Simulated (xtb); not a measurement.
## Run report: PO, frequency calculation

PO (Phosphorus monoxide), multiplicity 2, SMILES O=[P], computed with GFN2-xTB (xtb 6.7.1).

The geometry was optimised with GFN2-xTB.

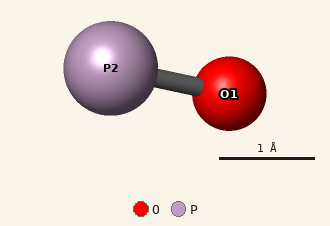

Fig. 1: The structure as given in the input (ball-and-stick view, seen at a tilt; atoms are numbered from 1 in the order of the input). Bond lengths as drawn: O–P 1.46 Å.

### Input (start.xyz)
```
2

O      0.00000000     0.00000000    -0.00004800
P      0.00000000     0.00000000     1.45513800
```

### File xcontrol
```
$symmetry
   desy=0.01
$end
```

Machine: 1 thread of Intel Xeon (Granite Rapids), 64 GiB of memory available, shared host.

Launched with:
```bash
xtb -u 1 --hess --gfn2 --input xcontrol -- start.xyz | tee start.out
```

### Output
```
* xtb version 6.7.1
   ID    Z sym.   atoms
    1    8 O      1
    2   15 P      2

           -------------------------------------------------
          |                Calculation Setup                |
           -------------------------------------------------

          program call               : xtb -u 1 --hess --gfn2 --input xcontrol -- start.xyz
          coordinate file            : start.xyz
          omp threads                :                     1

           -------------------------------------------------
          |                 G F N 2 - x T B                 |
           -------------------------------------------------

      * Hamiltonian:
        H0-scaling (s, p, d)           1.850000    2.230000    2.230000
        zeta-weighting                 0.500000
      * Dispersion:
        s8                             2.700000
        a1                             0.520000
        a2                             5.000000
        s9                             5.000000
      * Repulsion:
        kExp                           1.500000    1.000000
        rExp                           1.000000
      * Coulomb:
        alpha                          2.000000
        third order                    shell-resolved
        anisotropic                    true
        a3                             3.000000
        a5                             4.000000
        cn-shift                       1.200000
        cn-exp                         4.000000
        max-rad                        5.000000

          ...................................................
          :                      SETUP                      :
          :.................................................:
          :  # basis functions                  14          :
          :  # atomic orbitals                  13          :
          :  # shells                            5          :
          :  # electrons                        11          :
          :  max. iterations                   250          :
          :  Hamiltonian                  GFN2-xTB          :
          :  restarted?                      false          :
          :  GBSA solvation                  false          :
          :  PC potential                    false          :
          :  electronic temp.          300.0000000     K    :
          :  accuracy                    1.0000000          :
          :  -> integral cutoff          0.2500000E+02      :
          :  -> integral neglect         0.1000000E-07      :
          :  -> SCF convergence          0.1000000E-05 Eh   :
          :  -> wf. convergence          0.1000000E-03 e    :
          :  Broyden damping             0.4000000          :
          :  net charge                          0          :
          :  unpaired electrons                  1          :
          ...................................................

 iter      E             dE          RMSdq      gap      omega  full diag
   1     -6.5159335 -0.651593E+01  0.161E+01    0.00       0.0  T
   2     -6.5855704 -0.696369E-01  0.725E+00    0.00       1.0  T
   3     -6.5858547 -0.284253E-03  0.367E+00    0.00       1.0  T
   4     -6.5859597 -0.105082E-03  0.437E-01    0.00       1.0  T
   5     -6.5859258  0.339590E-04  0.311E-01    0.00       1.0  T
   6     -6.5859436 -0.178278E-04  0.192E-01    0.00       1.0  T
   7     -6.5859671 -0.234543E-04  0.633E-02    0.00       1.1  T
   8     -6.5859712 -0.414138E-05  0.103E-02    0.00       6.9  T
   9     -6.5859713 -0.927299E-07  0.551E-04    0.00     128.3  T
  10     -6.5859713  0.352429E-10  0.202E-04    0.00     350.9  T

   *** convergence criteria satisfied after 10 iterations ***

         #    Occupation            Energy/Eh            Energy/eV
      -------------------------------------------------------------
         1        2.0000           -0.7194173             -19.5763
         2        2.0000           -0.6165400             -16.7769
         3        2.0000           -0.5139519             -13.9853
         4        2.0000           -0.5139519             -13.9853
         5        2.0000           -0.4985338             -13.5658
         6        0.5000           -0.3215714              -8.7504 (HOMO)
         7        0.5000           -0.3215714              -8.7504 (LUMO)
         8                         -0.0804313              -2.1886
         9                         -0.0313293              -0.8525
        10                         -0.0313293              -0.8525
        11                          0.1462014               3.9783
       ...                                ...                  ...
        13                          0.9044132              24.6103
      -------------------------------------------------------------
                  HL-Gap            0.0000000 Eh            0.0000 eV
             Fermi-level           -0.3658120 Eh           -9.9543 eV

 SCC (total)                   0 d,  0 h,  0 min,  0.001 sec
 SCC setup                      ...        0 min,  0.000 sec (  4.114%)
 Dispersion                     ...        0 min,  0.000 sec (  1.098%)
 classical contributions        ...        0 min,  0.000 sec (  0.510%)
 integral evaluation            ...        0 min,  0.000 sec ( 15.813%)
 iterations                     ...        0 min,  0.001 sec ( 59.354%)
 molecular gradient             ...        0 min,  0.000 sec ( 14.172%)
 printout                       ...        0 min,  0.000 sec (  4.397%)

         :::::::::::::::::::::::::::::::::::::::::::::::::::::
         ::                     SUMMARY                     ::
         :::::::::::::::::::::::::::::::::::::::::::::::::::::
         :: total energy              -6.554299366255 Eh    ::
         :: gradient norm              0.000003887149 Eh/a0 ::
         :: HOMO-LUMO gap              0.000000000000 eV    ::
         ::.................................................::
         :: SCC energy                -6.585971300716 Eh    ::
         :: -> isotropic ES            0.014571287395 Eh    ::
         :: -> anisotropic ES          0.005703950518 Eh    ::
         :: -> anisotropic XC          0.000768986625 Eh    ::
         :: -> dispersion             -0.000495638669 Eh    ::
         :: repulsion energy           0.031671934461 Eh    ::
         :: add. restraining           0.000000000000 Eh    ::
         :: total charge              -0.000000000000 e     ::
         :::::::::::::::::::::::::::::::::::::::::::::::::::::

           -------------------------------------------------
          |                Numerical Hessian                |
           -------------------------------------------------
step length          :   0.00500
SCC accuracy         :   0.30000
Hessian scale factor :   1.00000
frozen atoms in %    :   0.00000    0
RMS gradient         :   0.00000

writing file <hessian>.

 vibrational frequencies (cm⁻¹)
eigval :        0.00     0.00     0.00     0.00     0.00  1318.62
           -------------------------------------------------
          |                Property Printout                |
           -------------------------------------------------

    * Orbital Energies and Occupations

         #    Occupation            Energy/Eh            Energy/eV
      -------------------------------------------------------------
         1        2.0000           -0.7194181             -19.5764
         2        2.0000           -0.6165406             -16.7769
         3        2.0000           -0.5139530             -13.9854
         4        2.0000           -0.5139530             -13.9854
         5        2.0000           -0.4985344             -13.5658
         6        0.5000           -0.3215714              -8.7504 (HOMO)
         7        0.5000           -0.3215714              -8.7504 (LUMO)
         8                         -0.0804314              -2.1886
         9                         -0.0313291              -0.8525
        10                         -0.0313291              -0.8525
Molecule has the following symmetry elements: (Cinf) (sigma)
It seems to be the Cinfv point group
        11                          0.1462012               3.9783
        12                          0.1462012               3.9783
        13                          0.9044127              24.6103
      -------------------------------------------------------------
                  HL-Gap            0.0000000 Eh            0.0000 eV
             Fermi-level           -0.3658122 Eh           -9.9543 eV

     #   Z          covCN         q      C6AA      α(0)
     1   8 O        0.808    -0.242    18.776     5.809
     2  15 P        0.808     0.242   175.188    24.601

 Mol. C6AA /au·bohr⁶  :        302.513190
 Mol. C8AA /au·bohr⁸  :      13713.770145
 Mol. α(0) /au        :         30.409569

Wiberg/Mayer (AO) data.
largest (>0.10) Wiberg bond orders for each atom

 ---------------------------------------------------------------------------
     #   Z sym  total        # sym  WBO       # sym  WBO       # sym  WBO
 ---------------------------------------------------------------------------
     1   8 O    2.261 --     2 P    2.261
     2  15 P    2.261 --     1 O    2.261
 ---------------------------------------------------------------------------

Topologies differ in total number of bonds
Writing topology from bond orders to xtbtopo.mol

molecular dipole:
                 x           y           z       tot (Debye)
 q only:        0.000       0.000       0.664
   full:        0.000       0.000       0.633       1.610
molecular quadrupole (traceless):
                xx          xy          yy          xz          yz          zz
 q only:       -0.913       0.000      -0.913       0.000       0.000       1.826
  q+dip:       -0.680       0.000      -0.680       0.000       0.000       1.360
   full:        0.074       0.000       0.074      -0.000      -0.000      -0.149

           -------------------------------------------------
          |               Frequency Printout                |
           -------------------------------------------------
 vibrational frequencies (cm⁻¹)
eigval :        0.00     0.00     0.00     0.00     0.00  1318.62
 reduced masses (amu)
   1: 25.87   2: 25.87   3: 25.87   4: 21.10   5: 21.10   6: 21.10
 IR intensities (km·mol⁻¹)
   1:  0.00   2:  0.00   3:  0.00   4:  4.90   5:  4.90   6:105.67
 Raman intensities (Ä⁴*amu⁻¹)
   1:  0.00   2:  0.00   3:  0.00   4:  0.00   5:  0.00   6:  0.00
 output can be read by thermo (or use thermo option).
 writing <g98.out> molden fake output.
 recommended (thermochemical) frequency scaling factor: 1.0
           -------------------------------------------------
          |             Thermodynamic Functions             |
           -------------------------------------------------

cin symmetry found (for desy threshold:  0.10E-01) used in thermo

          ...................................................
          :                      SETUP                      :
          :.................................................:
          :  # frequencies                           1      :
          :  # imaginary freq.                       0      :
          :  linear?                              true      :
          :  only rotor calc.                    false      :
          :  symmetry                              cin      :
          :  rotational number                       1      :
          :  scaling factor                  1.0000000      :
          :  rotor cutoff                   50.0000000 cm⁻¹ :
          :  imag. cutoff                  -20.0000000 cm⁻¹ :
          :.................................................:

    mode    ω/cm⁻¹     T·S(HO)/kcal·mol⁻¹    T·S(FR)/kcal·mol⁻¹   T·S(vib)
   ------------------------------------------------------------------------
   ------------------------------------------------------------------------

   temp. (K)  partition function   enthalpy   heat capacity  entropy
                                   cal/mol     cal/K/mol   cal/K/mol   J/K/mol
 298.15  VIB   1.00                    6.510      0.139      0.025
         ROT   275.                  592.502      1.987     13.146
         INT   275.                  599.012      2.126     13.172
         TR   0.311E+27             1481.254      4.968     37.449
         TOT                        2080.2657     7.0946    50.6205   211.7961

       T/K    H(0)-H(T)+PV         H(T)/Eh          T*S/Eh         G(T)/Eh
   ------------------------------------------------------------------------
    298.15    0.331511E-02    0.631916E-02    0.240514E-01   -0.177323E-01
   ------------------------------------------------------------------------

         :::::::::::::::::::::::::::::::::::::::::::::::::::::
         ::                  THERMODYNAMIC                  ::
         :::::::::::::::::::::::::::::::::::::::::::::::::::::
         :: total free energy          -6.572031639827 Eh   ::
         ::.................................................::
         :: total energy               -6.554299366296 Eh   ::
         :: zero point energy           0.003004041442 Eh   ::
         :: G(RRHO) w/o ZPVE           -0.020736314973 Eh   ::
         :: G(RRHO) contrib.           -0.017732273531 Eh   ::
         :::::::::::::::::::::::::::::::::::::::::::::::::::::

           -------------------------------------------------
          | TOTAL ENERGY               -6.554299366296 Eh   |
          | TOTAL ENTHALPY             -6.547980210520 Eh   |
          | TOTAL FREE ENERGY          -6.572031639827 Eh   |
          | GRADIENT NORM               0.000001825725 Eh/α |
          | HOMO-LUMO GAP               0.000000000054 eV   |
           -------------------------------------------------

------------------------------------------------------------------------
------------------------------------------------------------------------
 total:
 *  cpu-time:     0 d,  0 h,  0 min,  0.011 sec
 * ratio c/w:     1.000 speedup
 SCF:
 *  cpu-time:     0 d,  0 h,  0 min,  0.001 sec
 * ratio c/w:     0.999 speedup
 analytical hessian:
 *  cpu-time:     0 d,  0 h,  0 min,  0.005 sec
 * ratio c/w:     1.000 speedup
```

### File vibspectrum
```
$vibrational spectrum
#  mode     symmetry     wave number   IR intensity    selection rules
#                         cm**(-1)      (km*mol⁻¹)        IR
     1                       0.00         0.00000          -
     2                       0.00         0.00000          -
     3                       0.00         0.00000          -
     4                       0.00         0.00000          -
     5                       0.00         0.00000          -
     6        a           1318.62       105.67403         YES
$end
```

### Standard error
```
normal termination of xtb
```

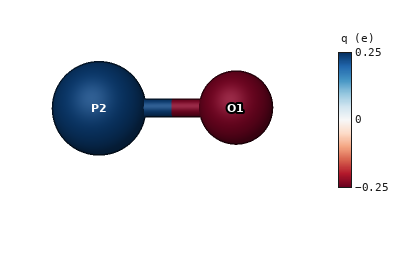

Fig. 2: Mulliken charges, as the colour of each atom (ball-and-stick view, seen on its broad side; atoms are numbered from 1 in the order of the input). By element: O −0.24 and P +0.24 e.

### Key numbers

| quantity | value |
| --- | --- |
| outcome | converged |
| electrons treated | 11 |
| total energy | −6.554299 hartree |
| dispersion energy | −0.000496 hartree |
| basis functions | 14 |
| zero-point energy | 0.003004 hartree |
| dipole moment | 1.61 D |
| wavenumbers, lowest and highest | 1319 cm⁻¹ |
| peak memory | 0.071 GiB |

Settings noted for this run: method = gfn2-xtb; task = frequencies; x = {"symmetry_threshold": 0.01}; geo = {"prev": "A"}. Also noted for this run: no spin polarisation: high-spin states lie too high.
